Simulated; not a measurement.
# Br on Ni(100): change of the work function

Aim: the work function of Ni(100) at several coverages of Br (hollow site), and the dipole that each adsorbate carries.

Method: plane-wave DFT, PBE, built-in PAW.

## 1. The structure

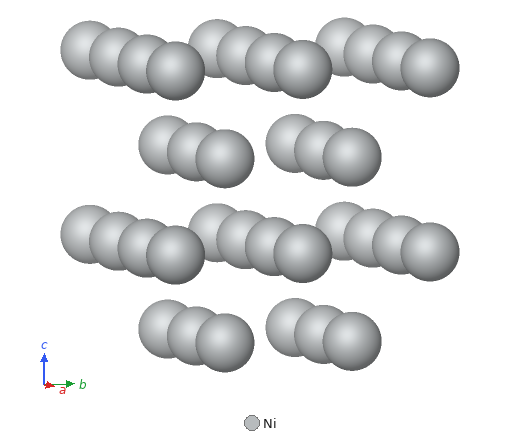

The cell as given, from the side, with the c axis up (nickel light grey). 3×2×1 cells are drawn. Some periodic images of atoms are drawn too.

The cell holds 4 atoms: 4 Ni. Cell: a = 2.489 Å, b = 2.489 Å, c = 23.280 Å, α = 90.0°, β = 90.0°, γ = 90.0°. Vacuum lies along c.

## 2. The clean slab

The bare slab comes first, as the zero from which every change is counted. The two lowest layers are held at bulk places and the upper ones relax. The dipole correction removes the false field that a one-sided slab makes across the periodic vacuum, so each face gets a flat vacuum level of its own.

input.yaml

```yaml
crystal:
  lattice:
    - [2.4890158698, 0.0, 0.0]
    - [0.0, 2.4890158698, 0.0]
    - [0.0, 0.0, 23.28]
  atoms:
    - { symbol: Ni, position: [0.5, 0.5, 0.3865979381], spin: 0.7 }
    - { symbol: Ni, position: [0.0, 0.0, 0.4621993127], spin: 0.7 }
    - { symbol: Ni, position: [0.5, 0.5, 0.5378006873], spin: 0.7 }
    - { symbol: Ni, position: [0.0, 0.0, 0.6134020619], spin: 0.7 }
magnetization:
  spin_polarized: true
kpoints:
  mp_grid: { grid: [12, 12, 1] }
hamiltonian:
  xc: pbe
scf:
  occupations: { method: fermi_dirac, width: 0.1 }
  convergence: { dr2_threshold: 1.0e-08 }
efield:
  axis: 3
  dipole_correction: true
  ramp_position: 0.97
  ramp_width: 0.06
relax:
  f_tol: 0.02
  max_steps: 60
  constraints: [{ sites: [0, 1] }]
output:
  write_potential: true
  write_density: true
  volumetric_format: npy
```

Run with:

```console
dft run input.yaml --threads 4 --pin off --max-ram 16384MiB --backend cpu --events-out ev --progress --plain --runs-dir out
```

Numbers of over 12 decimals in the logs are rounded to 6 here.

The program printed:

```text
Engine: dft, aarch64-unknown-linux-gnu
Pseudopotentials: kind: paw
Pseudopotential: Ni, paw, valence charge 18, recommended cutoff 420 eV (normal), Ni.paw
Functional definition: PBE
  parameter kappa = 0.804
  parameter beta = 0.066725
  exchange = pbe_x(kappa = kappa, mu = beta*pi^2/3)
  correlation = pbe_c(beta = beta)
Crystal: 4 atoms, lattice volume = 144.224 Å³
Basis set: ecut = 420 eV, 2797 PW (Γ), exchange–correlation on 36×36×320 points (8 copies of the dense FFT grid, shifted against one another)
Bands: 45, of which v1, the nominal top of the filled ones, is band 36 counted from 1 (35 counted from 0)
Symmetry: 8 space group operations
k-points: 28 of 144
Non-local potential: Ni, projectors of the file, l = 0: 3, l = 1: 2, l = 2: 3, l = 3: 1
PAW form: soft (Blöchl's): semilocal exchange-correlation on the pseudo side does not see the compensation charge
PAW one-centre angular grid: Ni, 590 points (default); XC on 64 Gauss nodes
Initial density: superposition of atomic densities (neutral atoms: chi_scale 0, normalization atom)
Starting moments: Σ|m| = 2.8 μB on 4 of 4 sites
Initial wavefunctions: pseudopotential atomic-orbital guess
Functional: x = pbe(κ = 0.804, μ = 0.219515), c = pbe(β = 0.066725)
SCF iter   1: F=—  HF=-23353.273584 eV  |F-HF|=—  |Δ(HF+E_count)|=         —  Δρ=2.27e-2 (↑1.48e-2 ↓2.27e-2)  dr2=3.71e0  dr2_m=2.44e-1  M=2.982 μB ∫|m|=3.119 μB  β_m=1.00  ethr=3.10e-3  p=-0.000 e·Å  D=-6.64e-14 V/Å  ΔV_dip=0.00 eV  dr2_dipole=1.59e-8  V_vac-E_F(+/−)=7.12/7.12 eV  ⟨swp⟩=12.1  Hψ=13190  notcnv=0  defer=20
Mixer restart at iter 1: flushing history
efield: sawtooth ramp at fractional position 0.9700 (set: `efield.ramp_position`, or a place that a band, a saddle search or an elastic batch's reference lends), width 0.0600; the density the first Hamiltonian is built on has a dipole p = -0.000 e·Å; the dipole correction subtracts the counter field D = -6.64e-14 V/Å, which shifts the + side's vacuum level by +0.00 eV against the − side's; the planar-averaged density in the ramp window peaks in size at 2.1e-5 e/Å³
preconditioner: auto → LDOS  [metal: Δε(μ)=0.011 eV  Ē_g=6.947 eV  σ=0.100 eV  W_gap=0.03  n_scr=18 (ndim 8)  ℏωp=19.6 eV  f_vac=0.627  D(μ)=8.52/eV (n_scr^D=84)]
spin=Collinear: LDOS preconditioning applied to the charge; magnetization (m = ρ↑ − ρ↓) channel mixes plain (no charge-response kernel on spin).
SCF iter   2: F=—  HF=-23353.965802 eV  |F-HF|=—  |Δ(HF+E_count)|=   6.92e-1  Δρ=1.21e-2 (↑1.21e-2 ↓9.33e-3)  dr2=7.32e-1  dr2_m=5.55e-3  M=2.942 μB ∫|m|=3.205 μB  β_m=0.33  ethr=3.10e-3  p=-0.000 e·Å  D=-5.03e-4 V/Å  ΔV_dip=0.01 eV  dr2_dipole=3.44e-4  V_vac-E_F(+/−)=6.25/6.24 eV  ⟨swp⟩=2.6  Hψ=4391  notcnv=0  defer=71
density mixer auto → msr1: a metal under ldos (density of states about μ 3.98 of a free-electron gas's, 18 screened modes)
SCF iter   3: F=—  HF=-23355.551918 eV  |F-HF|=—  |Δ(HF+E_count)|=    1.59e0  Δρ=4.88e-3 (↑4.88e-3 ↓4.71e-3)  dr2=1.34e-1  dr2_m=2.77e-3  M=2.939 μB ∫|m|=3.247 μB  β_m=0.46  ethr=1.02e-3  p=0.000 e·Å  D=3.79e-5 V/Å  ΔV_dip=-0.00 eV  dr2_dipole=3.40e-4  V_vac-E_F(+/−)=5.73/5.73 eV  ⟨swp⟩=3.0  Hψ=4152  notcnv=0  defer=71
SCF iter   4: F=—  HF=-23356.854318 eV  |F-HF|=—  |Δ(HF+E_count)|=         —  Δρ=5.23e-3 (↑4.55e-3 ↓5.23e-3)  dr2=8.94e-2  dr2_m=2.31e-3  M=2.908 μB ∫|m|=3.268 μB  β_m=0.46  ethr=1.86e-4  p=0.000 e·Å  D=3.25e-4 V/Å  ΔV_dip=-0.01 eV  dr2_dipole=2.72e-4  V_vac-E_F(+/−)=5.25/5.26 eV  ⟨swp⟩=3.1  Hψ=4802  notcnv=0  defer=73
SCF iter   5: F=—  HF=-23357.159715 eV  |F-HF|=—  |Δ(HF+E_count)|=   3.05e-1  Δρ=4.07e-3 (↑1.37e-3 ↓4.07e-3)  dr2=2.79e-2  dr2_m=4.11e-3  M=2.834 μB ∫|m|=3.203 μB  β_m=0.73  ethr=1.24e-4  p=0.000 e·Å  D=4.54e-4 V/Å  ΔV_dip=-0.01 eV  dr2_dipole=8.32e-6  V_vac-E_F(+/−)=5.09/5.10 eV  ⟨swp⟩=2.2  Hψ=4058  notcnv=0  defer=82
SCF iter   6: F=—  HF=-23357.242206 eV  |F-HF|=—  |Δ(HF+E_count)|=   8.25e-2  Δρ=3.24e-3 (↑1.11e-3 ↓3.24e-3)  dr2=1.63e-2  dr2_m=1.92e-3  M=2.757 μB ∫|m|=3.129 μB  β_m=0.87  ethr=3.88e-5  p=0.000 e·Å  D=5.28e-6 V/Å  ΔV_dip=-0.00 eV  dr2_dipole=5.76e-6  V_vac-E_F(+/−)=4.96/4.96 eV  ⟨swp⟩=2.1  Hψ=4145  notcnv=0  defer=90
SCF iter   7: F=—  HF=-23357.242451 eV  |F-HF|=—  |Δ(HF+E_count)|=   2.45e-4  Δρ=1.82e-3 (↑1.56e-3 ↓1.82e-3)  dr2=9.87e-3  dr2_m=8.37e-5  M=2.755 μB ∫|m|=3.127 μB  β_m=0.66  ethr=2.26e-5  p=0.000 e·Å  D=3.27e-4 V/Å  ΔV_dip=-0.01 eV  dr2_dipole=7.54e-5  V_vac-E_F(+/−)=4.88/4.89 eV  ⟨swp⟩=2.4  Hψ=4725  notcnv=0  defer=98
SCF iter   8: F=—  HF=-23357.240247 eV  |F-HF|=—  |Δ(HF+E_count)|=   2.20e-3  Δρ=2.55e-4 (↑1.49e-4 ↓2.55e-4)  dr2=1.70e-4  dr2_m=2.56e-5  M=2.755 μB ∫|m|=3.126 μB  β_m=0.74  ethr=1.37e-5  p=-0.000 e·Å  D=-1.23e-5 V/Å  ΔV_dip=0.00 eV  dr2_dipole=2.02e-6  V_vac-E_F(+/−)=4.91/4.91 eV  ⟨swp⟩=2.0  Hψ=3863  notcnv=0  defer=95
SCF iter   9: F=—  HF=-23357.240285 eV  |F-HF|=—  |Δ(HF+E_count)|=   3.76e-5  Δρ=2.28e-4 (↑1.75e-4 ↓2.28e-4)  dr2=8.95e-5  dr2_m=2.42e-5  M=2.752 μB ∫|m|=3.123 μB  β_m=0.72  ethr=2.35e-7  p=0.000 e·Å  D=1.30e-4 V/Å  ΔV_dip=-0.00 eV  dr2_dipole=5.69e-6  V_vac-E_F(+/−)=4.89/4.89 eV  ⟨swp⟩=3.1  Hψ=5271  notcnv=0  defer=95
SCF iter  10: F=—  HF=-23357.240274 eV  |F-HF|=—  |Δ(HF+E_count)|=   1.09e-5  Δρ=1.36e-4 (↑1.03e-4 ↓1.36e-4)  dr2=4.25e-5  dr2_m=4.06e-6  M=2.751 μB ∫|m|=3.123 μB  β_m=0.67  ethr=1.24e-7  p=-0.000 e·Å  D=-5.54e-5 V/Å  ΔV_dip=0.00 eV  dr2_dipole=1.87e-7  V_vac-E_F(+/−)=4.88/4.88 eV  ⟨swp⟩=2.4  Hψ=4528  notcnv=0  defer=95
SCF iter  11: F=—  HF=-23357.240265 eV  |F-HF|=—  |Δ(HF+E_count)|=   9.06e-6  Δρ=4.36e-5 (↑3.22e-5 ↓4.36e-5)  dr2=6.02e-6  dr2_m=2.16e-7  M=2.751 μB ∫|m|=3.123 μB  β_m=0.74  ethr=5.90e-8  p=-0.000 e·Å  D=-1.22e-5 V/Å  ΔV_dip=0.00 eV  dr2_dipole=2.13e-7  V_vac-E_F(+/−)=4.88/4.88 eV  ⟨swp⟩=2.1  Hψ=3389  notcnv=0  defer=95
SCF iter  12: F=—  HF=-23357.240265 eV  |F-HF|=—  |Δ(HF+E_count)|=   8.11e-7  Δρ=7.83e-6 (↑5.13e-6 ↓7.83e-6)  dr2=2.13e-7  dr2_m=3.28e-8  M=2.751 μB ∫|m|=3.123 μB  β_m=0.71  ethr=8.36e-9  p=-0.000 e·Å  D=-6.07e-7 V/Å  ΔV_dip=0.00 eV  dr2_dipole=4.93e-9  V_vac-E_F(+/−)=4.88/4.88 eV  ⟨swp⟩=2.5  Hψ=4576  notcnv=0  defer=95
SCF iter  13: F=—  HF=-23357.240266 eV  |F-HF|=—  |Δ(HF+E_count)|=   2.53e-7  Δρ=4.72e-6 (↑3.25e-6 ↓4.72e-6)  dr2=1.06e-8  dr2_m=1.72e-8  M=2.751 μB ∫|m|=3.123 μB  β_m=0.85  ethr=2.96e-10  p=-0.000 e·Å  D=-1.92e-7 V/Å  ΔV_dip=0.00 eV  dr2_dipole=6.69e-11  V_vac-E_F(+/−)=4.88/4.88 eV  ⟨swp⟩=2.6  Hψ=4081  notcnv=0  defer=95
[...]
spin=Collinear: LDOS preconditioning applied to the charge; magnetization (m = ρ↑ − ρ↓) channel mixes plain (no charge-response kernel on spin).
SCF iter   2: F=—  HF=-23357.251606 eV  |F-HF|=—  |Δ(HF+E_count)|=   2.08e-3  Δρ=4.93e-4 (↑4.93e-4 ↓4.31e-4)  dr2=2.42e-3  dr2_m=1.26e-5  M=2.753 μB ∫|m|=3.125 μB  β_m=0.33  ethr=1.74e-5  p=0.001 e·Å  D=8.92e-4 V/Å  ΔV_dip=-0.02 eV  dr2_dipole=6.01e-4  V_vac-E_F(+/−)=4.85/4.87 eV  ⟨swp⟩=2.0  Hψ=4020  notcnv=0  defer=97
density mixer auto → msr1: a metal under ldos (density of states about μ 3.61 of a free-electron gas's, 18 screened modes)
SCF iter   3: F=—  HF=-23357.251435 eV  |F-HF|=—  |Δ(HF+E_count)|=   1.70e-4  Δρ=4.88e-4 (↑4.88e-4 ↓2.49e-4)  dr2=7.45e-4  dr2_m=9.23e-5  M=2.753 μB ∫|m|=3.125 μB  β_m=0.45  ethr=3.36e-6  p=0.001 e·Å  D=1.05e-3 V/Å  ΔV_dip=-0.02 eV  dr2_dipole=1.32e-4  V_vac-E_F(+/−)=4.85/4.87 eV  ⟨swp⟩=1.7  Hψ=2899  notcnv=0  defer=97
SCF iter   4: F=—  HF=-23357.251505 eV  |F-HF|=—  |Δ(HF+E_count)|=   7.03e-5  Δρ=2.40e-4 (↑2.32e-4 ↓2.40e-4)  dr2=9.17e-5  dr2_m=6.34e-5  M=2.751 μB ∫|m|=3.123 μB  β_m=0.53  ethr=1.03e-6  p=0.000 e·Å  D=5.67e-4 V/Å  ΔV_dip=-0.01 eV  dr2_dipole=1.16e-5  V_vac-E_F(+/−)=4.86/4.88 eV  ⟨swp⟩=1.7  Hψ=3009  notcnv=0  defer=97
SCF iter   5: F=—  HF=-23357.251553 eV  |F-HF|=—  |Δ(HF+E_count)|=   4.73e-5  Δρ=1.13e-4 (↑1.13e-4 ↓1.13e-4)  dr2=1.01e-5  dr2_m=1.59e-5  M=2.750 μB ∫|m|=3.121 μB  β_m=0.77  ethr=1.27e-7  p=0.000 e·Å  D=2.75e-4 V/Å  ΔV_dip=-0.01 eV  dr2_dipole=3.83e-6  V_vac-E_F(+/−)=4.88/4.88 eV  ⟨swp⟩=2.0  Hψ=4028  notcnv=0  defer=97
SCF iter   6: F=—  HF=-23357.251569 eV  |F-HF|=—  |Δ(HF+E_count)|=   1.68e-5  Δρ=7.85e-5 (↑5.67e-5 ↓7.85e-5)  dr2=3.06e-5  dr2_m=6.48e-7  M=2.749 μB ∫|m|=3.121 μB  β_m=0.66  ethr=1.40e-8  p=0.000 e·Å  D=1.79e-5 V/Å  ΔV_dip=-0.00 eV  dr2_dipole=5.26e-6  V_vac-E_F(+/−)=4.88/4.88 eV  ⟨swp⟩=2.9  Hψ=5168  notcnv=0  defer=97
SCF iter   7: F=—  HF=-23357.251567 eV  |F-HF|=—  |Δ(HF+E_count)|=   2.72e-6  Δρ=2.43e-5 (↑2.43e-5 ↓2.06e-5)  dr2=3.46e-6  dr2_m=1.90e-7  M=2.749 μB ∫|m|=3.120 μB  β_m=0.58  ethr=1.40e-8  p=0.000 e·Å  D=3.63e-5 V/Å  ΔV_dip=-0.00 eV  dr2_dipole=8.58e-7  V_vac-E_F(+/−)=4.88/4.88 eV  ⟨swp⟩=2.1  Hψ=4407  notcnv=0  defer=97
SCF iter   8: F=—  HF=-23357.251567 eV  |F-HF|=—  |Δ(HF+E_count)|=   1.71e-7  Δρ=1.64e-5 (↑7.45e-6 ↓1.64e-5)  dr2=4.31e-7  dr2_m=7.83e-8  M=2.749 μB ∫|m|=3.120 μB  β_m=0.56  ethr=4.80e-9  p=0.000 e·Å  D=4.07e-5 V/Å  ΔV_dip=-0.00 eV  dr2_dipole=1.86e-8  V_vac-E_F(+/−)=4.88/4.88 eV  ⟨swp⟩=2.3  Hψ=3810  notcnv=0  defer=97
SCF iter   9: F=—  HF=-23357.251567 eV  |F-HF|=—  |Δ(HF+E_count)|=   2.09e-7  Δρ=6.24e-6 (↑6.24e-6 ↓6.00e-6)  dr2=8.28e-8  dr2_m=2.06e-8  M=2.748 μB ∫|m|=3.120 μB  β_m=0.54  ethr=5.99e-10  p=0.000 e·Å  D=3.78e-5 V/Å  ΔV_dip=-0.00 eV  dr2_dipole=2.72e-9  V_vac-E_F(+/−)=4.88/4.88 eV  ⟨swp⟩=2.8  Hψ=4699  notcnv=0  defer=97
SCF iter  10: F=—  HF=-23357.251567 eV  |F-HF|=—  |Δ(HF+E_count)|=   6.34e-9  Δρ=4.09e-6 (↑1.47e-6 ↓4.09e-6)  dr2=1.12e-8  dr2_m=8.04e-9  M=2.748 μB ∫|m|=3.120 μB  β_m=0.58  ethr=1.15e-10  p=0.000 e·Å  D=4.37e-5 V/Å  ΔV_dip=-0.00 eV  dr2_dipole=1.51e-10  V_vac-E_F(+/−)=4.88/4.88 eV  ⟨swp⟩=2.6  Hψ=4378  notcnv=0  defer=97
SCF iter  11: F=—  HF=-23357.251567 eV  |F-HF|=—  |Δ(HF+E_count)|=   2.99e-8  Δρ=1.39e-6 (↑1.36e-6 ↓1.39e-6)  dr2=4.68e-9  dr2_m=1.47e-9  M=2.748 μB ∫|m|=3.120 μB  β_m=0.55  ethr=1.56e-11  p=0.000 e·Å  D=4.29e-5 V/Å  ΔV_dip=-0.00 eV  dr2_dipole=9.23e-10  V_vac-E_F(+/−)=4.88/4.88 eV  ⟨swp⟩=2.4  Hψ=4299  notcnv=0  defer=97
SCF iter  12: F=-23357.251567 eV  HF=-23357.251567 eV  |F-HF|=5.46e-10  |Δ(HF+E_count)|=  4.22e-10  Δρ=7.51e-7 (↑2.52e-7 ↓7.51e-7)  dr2=3.17e-9  dr2_m=1.71e-10  M=2.748 μB ∫|m|=3.120 μB  ethr=6.50e-12  p=0.000 e·Å  D=4.46e-5 V/Å  ΔV_dip=-0.00 eV  dr2_dipole=5.60e-10  V_vac-E_F(+/−)=4.88/4.88 eV  ⟨swp⟩=6.8  Hψ=16903  notcnv=0
SCF 3 converged in 12 iterations: F = -23357.251567 eV  dr2 = 3.17e-9
  greatest PAW one-centre occupation: 1.001 electrons in one spin orbital (limit 2), on the Ni atom at site 3 (counted from 0), in its partial waves of l = 1
relax step   3: F+E_penalty+E_count = -23357.25156682 eV  Δ(F+E_penalty+E_count) = -4.782e-3 eV  max|allowed force component| = 1.641e-2 eV/Å  Δτ_max = 0.0268 Å  (12 SCF iters, accepted)
NSCF: frozen V_eff on 28 k-points
the band table was solved once a step of the walk had ended and its energy, with any forces and stress, was formed, with the checks that follow a solve (14613 applications of the Hamiltonian). They found nothing against the state; the energy, forces and stress were not computed again (output.eigenvalues in the input reference)
WARN: The output density's exchange-correlation potential varies sharply where the density is thin. Do not read a vacuum level from v_tot or v_xc, or from such a field of the output density. On a cell that repeats whose density bears no net charge and no dipole along the vacuum's axis use v_es (v_loc + v_h of the components); under efield.dipole_correction with no amplitude use v_es + v_field, which holds any externa [...]
SCF converged after 12 iterations
Magnetization: 2.7484 μB (37.3742 up, 34.6258 down)
Absolute magnetization: 3.1226 μB (∫|ρ↑−ρ↓|, with the PAW one-centre terms)
Spin contamination: 0.0390 ħ² per cell (⟨S²⟩ above its minimum at these occupations)
Per-site moments (μB) at R_I (Å): [(0.762882, 1.026719), (0.693008, 1.026719), (0.696430, 1.007501), (0.757957, 1.007501)]
Free energy (F): -23357.251567 eV
Harris-Foulkes:  -23357.251567 eV  (|F-HF|=5.46e-10)
Internal energy: -23357.011351 eV  (E = F + TS)
E sigma→0 (E₀):  -23357.131459 eV
Entropy (-TS):   -0.240216 eV (-60.054 meV/atom)
Fermi energy:    2.140071 eV
Dipole field:    D = 0.000007 V/Å  (p = 0.000006 e·Å, saw-weighted, corrected)
Work function:   Φ+ = 4.8828 eV   Φ− = 4.8830 eV
Levels:          The Fermi level and band energies are counted from a zero that moves with the ramp; work functions are not
--- Per-component energies (eV) ---
  E_band       = -2276.906321
  E_kinetic    = 1125.839521
  E_local      = -160320.726058  (includes V_loc(G=0)·N_el)
  E_nonlocal   = 2550.732742
  E_hartree    = 78456.156364
  E_xc         = -335.347096
  E_vxc        = -432.080370  (∫ρ·V_xc dr)
  E_paw        = -6525.524441  (= ΣΔE_a)
  E_vpaw       = -2112.983663  (= ΣTr[D̂ρ^β])
  E_aug_tail   = 0.002110  (compensation charges beyond the density's cutoff)
  E_efield     = 0.000000  (sawtooth field / dipole correction)
  E_vefield    = 0.000003  (∫n·V_field dr)
  E_ewald      = 61691.855507
  E_smearing   = -0.240216  (= −TS)
  E_closure    = 0.000000  (closes the sum)
  Σ components = -23357.251567   (vs F -23357.251567, Δ=0.00e0)
--- Forces (eV/Å), atoms counted from 1 ---
  atom   1  Ni    -0.00000000     0.00000000     0.33191270
  atom   2  Ni    -0.00000000     0.00000000    -0.32933477
  atom   3  Ni    -0.00000000     0.00000000    -0.01641471
  atom   4  Ni     0.00000000     0.00000000     0.01384867
  max |Σ_I F_I| component: 1.19e-5 eV/Å
--- Band table (eV; the first three rows and the last of 56) ---
  k-point 0 ↑: bands = [... 32 lower, 1.1728, 1.2119, 1.2119, 1.4613, 1.5649, 1.5845, 1.5845, 2.2601, ... 5 higher]
  k-point 1 ↑: bands = [... 32 lower, 0.9720, 1.0134, 1.3137, 1.3535, 1.3948, 1.5289, 1.6083, 2.6289, ... 5 higher]
  k-point 2 ↑: bands = [... 32 lower, 0.8601, 0.8667, 1.2735, 1.3092, 1.4367, 1.5181, 1.6057, 3.3597, ... 5 higher]
  k-point 27 ↓: bands = [... 32 lower, 2.4956, 2.5557, 2.7827, 2.8183, 5.6265, 5.6265, 8.0826, 8.0826, ... 5 higher]
--- Relaxed structure (3 steps of the walk, 3 accepted, 0 SCFs on fresh bases) ---
  F+E_penalty+E_count = -23357.25156682 eV   max|allowed force component| = 1.641e-2 eV/Å
  atoms:
    - { symbol: Ni, position: [0.5, 0.5, 0.386598] }
    - { symbol: Ni, position: [0.0, 0.0, 0.4621993127] }
    - { symbol: Ni, position: [0.5, 0.5, 0.538752] }
    - { symbol: Ni, position: [0, 0.0, 0.611496] }
```

Run time: 51 s. Hardware: 4 threads of Arm Neoverse V1, shared host; peak memory 0.6 GiB; 3.3 min of CPU time.

The steps of the relaxation:

```
step  energy less that of the first step (eV)  largest force component (eV/Å)
   1                                   0.0000                          0.3940
   2                                  -0.0065                          0.2673
   3                                  -0.0113                          0.0164
```

Forces are held to the 8 operations that the run works with; a distortion that breaks them can't arise in this run.

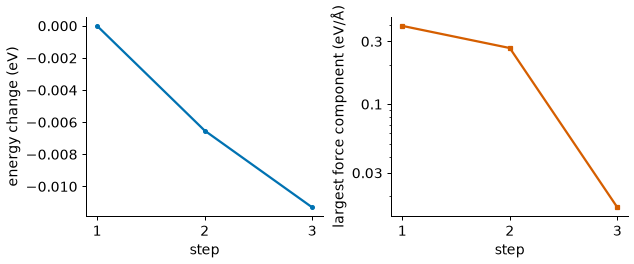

Energy and largest force along the relaxation.

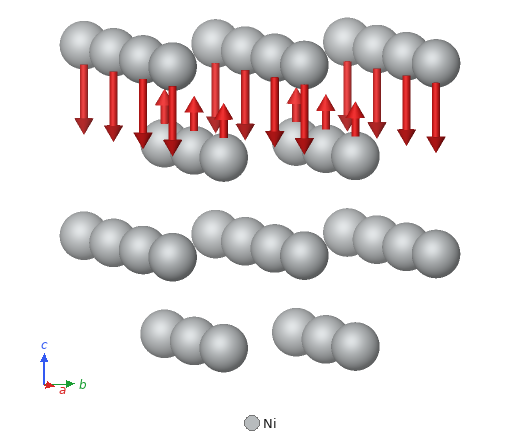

Displacements in the relaxation, exaggerated; the longest in the cell stands for 0.04 Å. 3×2×1 cells are drawn. Some periodic images of atoms are drawn too.

The atoms that moved most (Å):

```
atom     dx     dy      dz  length
 Ni4  0.000  0.000  -0.044   0.044
 Ni3  0.000  0.000   0.022   0.022
```

Final coordinates:

```xyz
4
Lattice="2.4890 0.0000 0.0000 0.0000 2.4890 0.0000 0.0000 0.0000 23.2800" Properties=species:S:1:pos:R:3
Ni    1.2445    1.2445    9.0000
Ni    0.0000    0.0000   10.7600
Ni    1.2445    1.2445   12.5421
Ni    0.0000    0.0000   14.2356
```

This step gave:

* energy at zero smearing: -23357.1315 eV
* total moment: 2.748 μB
* site moments: 0.7629, 0.6930, 0.6964, 0.7580 μB
* work function, upper face: 4.883 eV
* dipole along the normal: 5.64e-6 e·Å

Running mean over 1.76 Å of the planar mean; the ramp of the sawtooth is left out. The electron's electrostatic potential energy less the Fermi level by z:

```
z (Å)  electron's electrostatic potential energy less the Fermi level (eV)
    4                                                                 4.88
    6                                                                 4.84
    8                                                                -1.70
   10                                                                -10.3
   12                                                                -10.2
   14                                                                -10.5
   16                                                                 3.97
   18                                                                 4.88
   20                                                                 4.88
```

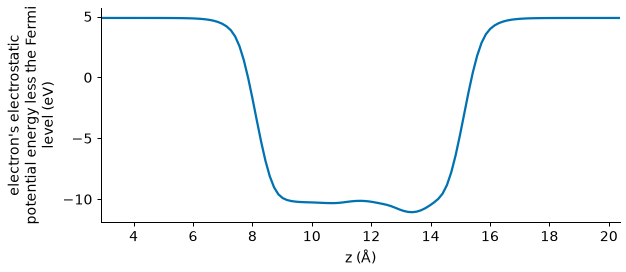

Electron's electrostatic potential energy less the Fermi level, plotted against z.

Site moment by atom:

```
atom  site moment (μB)
 Ni1             0.763
 Ni2             0.693
 Ni3             0.696
 Ni4             0.758
```

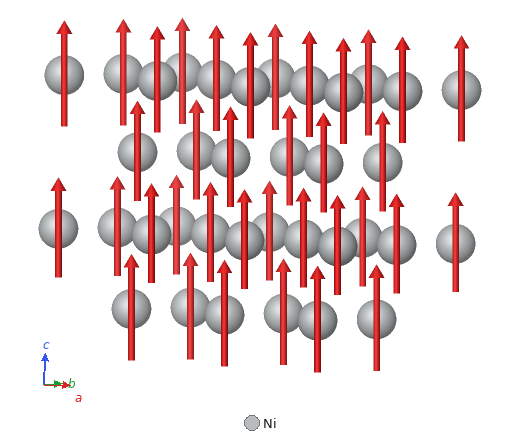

Site moment as arrows, the longest 0.763 μB. Up and down stand for the sign. Arrows give size and sign along the axis of quantisation, drawn up and down the page. 3×2×1 cells are drawn. Some periodic images of atoms are drawn too.

The relaxation took 3 steps and lowered the energy by 0.011 eV; the largest force on the free atoms ends at 0.016 eV/Å.

The work function of the upper face is 4.88 eV.

[end of part 1 of 4]

[Logs are printed without paths, hosts, clocks, repeated set-up lines and the standing remarks that a program may print on its own settings, such as how far it seeks lower states.]

[Hosts, paths, dates, database ids (printed as entryN), source tags and the programs' standing remarks are cut or masked in the printed files.]

[Maps of the electrostatic potential energy from the program leave out the sawtooth potential of an applied field or a dipole correction, so their vacuum need not be flat; planar profiles and work functions include it.]
